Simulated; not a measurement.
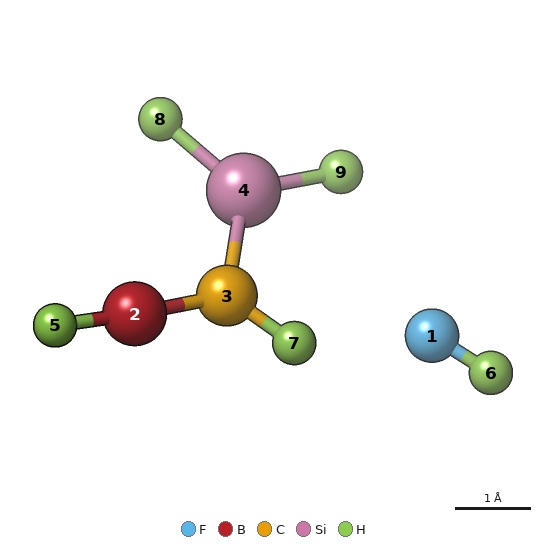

Orthographic view. Distant atoms are faded towards the background colour. Charge +1, singlet. The computed structure is the end point of a PBE-D4/def2-SVP optimisation. No frequency run is at hand to confirm it as a minimum.

List the bonded neighbours of every atom.

F1: H6
B2: C3, H5
C3: B2, Si4, H7
Si4: C3, H8, H9
H5: B2
H6: F1
H7: C3
H8: Si4
H9: Si4

A run of the calculation behind this (9 atoms in its input) took 69 s of wall time on 2 threads of Intel Xeon Platinum 8175M. The host was shared with other jobs. The program was a development build.
